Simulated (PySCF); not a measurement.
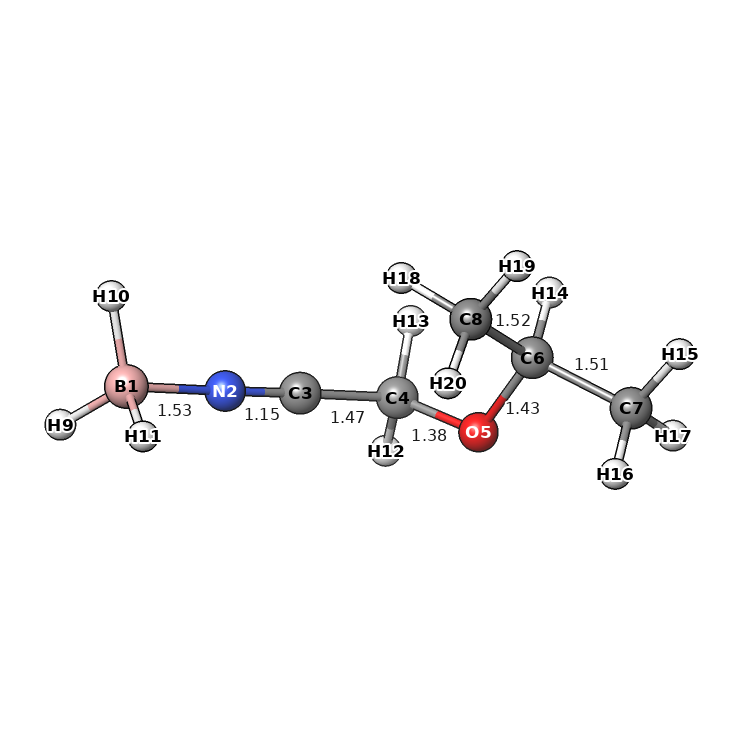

Bond lengths are marked in Å; every bond is drawn as one stick. Computed geometry: PBE0-D3(BJ)/def2-SVP optimisation. No frequency run is at hand to confirm it as a minimum.

Assign a bond order to each marked bond.

B1–N2 single; N2–C3 triple; C3–C4 single; C4–O5 single; O5–C6 single; C6–C7 single; C6–C8 single. This is one Lewis structure.

Write the SMILES.

[BH3-][N+]#CCOC(C)C

The PBE0-D3(BJ)/def2-SVP geometry optimisation behind this (20 atoms in its input) took 4 min of wall time on one thread (processor not recorded).
